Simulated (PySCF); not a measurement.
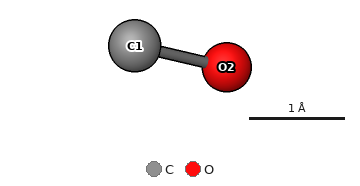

The structure as given in the input (ball-and-stick view, seen at an oblique angle; atoms are numbered from 1 in the order of the input). Bond lengths as drawn: C–O 1.11 Å.

**Two runs on CO**

System: CO, charge +1, multiplicity 2.
Method of run A: UKS PBE-D4/def2-SVP (PySCF 2.14.0).

The geometry comes from this level: PBE0-D4/def2-TZVPP. Text and figures count atoms from 1; the logs count them from 0 in places.

The input, run A:
```python
import json, numpy as np
from pyscf import gto, scf, dft, mp, cc, lib
mol = gto.M(atom="""
C      0.000000    -0.000000     0.010835
O     -0.000000     0.000000     1.117037
""", basis='def2-SVP', charge=1, spin=1, verbose=3, max_memory=4000)
def mean_field(mol):
    mf = dft.UKS(mol, xc='pbe')
    mf.grids.level = 3
    mf.disp = "d4"
    mf.conv_tol = 1e-9; mf.chkfile = None; mf.max_cycle = 100
    return mf
last = {}
def solved(mol):
    mf = mean_field(mol); mf.kernel(last.get('dm'))
    if not mf.converged: mf = mf.newton().run(mf.mo_coeff, mf.mo_occ).undo_soscf()
    for _ in range(2 if mol.verbose or not last else 0):   # follow an internal instability downhill
        mo, _, stable, _ = mf.stability(return_status=True)
        if stable: break
        mf.kernel(mf.make_rdm1(mo, mf.mo_occ))
        if not mf.converged: mf = mf.newton().run(mf.mo_coeff, mf.mo_occ).undo_soscf()
    assert mf.converged
    last['dm'] = mf.make_rdm1()
    return mf
out = {}
def energy(mol, gradient=False):
    mf = out['mf'] = solved(mol)
    e = mf.e_tot
    out.update(e=e, ref=mf.e_tot)
    if not gradient: return e
    return e, mf.nuc_grad_method().kernel()
print('Total energy: %.8f Eh' % energy(mol))
mf = out.pop('mf')
out['s2'] = mf.spin_square()[0]
out['dipole'] = mf.dip_moment(unit='Debye').tolist()
out['x'] = mol.atom_coords(unit='angstrom').tolist()
json.dump(out, open('result.json', 'w'))
```

Command:
```bash
OMP_NUM_THREADS=2 python input.py
```

Hardware: 2 threads of Intel Xeon @ 2.70GHz, 189 GiB of memory available, shared host.

Output (run A):
```
WARN: HOMO -0.33827515883395 >= LUMO -0.33827515883395
converged SCF energy = -112.592879608758  <S^2> = 0.76342417  2S+1 = 2.0133794
<class 'pyscf.dft.uks.UKS'> wavefunction is stable in the internal stability analysis
Total energy: -112.59287961 Eh
WARN: System has nonzero charge 1; the dipole moment is origin-dependent.
Location of origin: [0. 0. 0.]
Dipole moment(X, Y, Z, Debye): -0.00000,  0.00000,  0.51518
```

For run B the input was changed thus:
```diff
-    mf = dft.UKS(mol, xc='pbe')
+    mf = dft.UKS(mol, xc='pbe0')
```

What does this change do to the results?

The total energies belong to different methods, so their difference says nothing on which is more stable or more accurate. The functional changes from PBE to PBE0.

Output (run B):
```
WARN: HOMO -0.35817892774253 >= LUMO -0.35817892774253
converged SCF energy = -112.584903522985  <S^2> = 0.77324284  2S+1 = 2.0231093
<class 'pyscf.dft.uks.UKS'> wavefunction is stable in the internal stability analysis
Total energy: -112.58490352 Eh
WARN: System has nonzero charge 1; the dipole moment is origin-dependent.
Location of origin: [0. 0. 0.]
Dipole moment(X, Y, Z, Debye):  0.00000,  0.00000,  0.27064
```

The two runs side by side:

```csv
quantity,run A,run B
outcome,converged,converged
total energy (hartree),−112.592880,−112.584904
⟨S²⟩,0.763,0.773
wall time (shared host),4.1 s,3 s
```
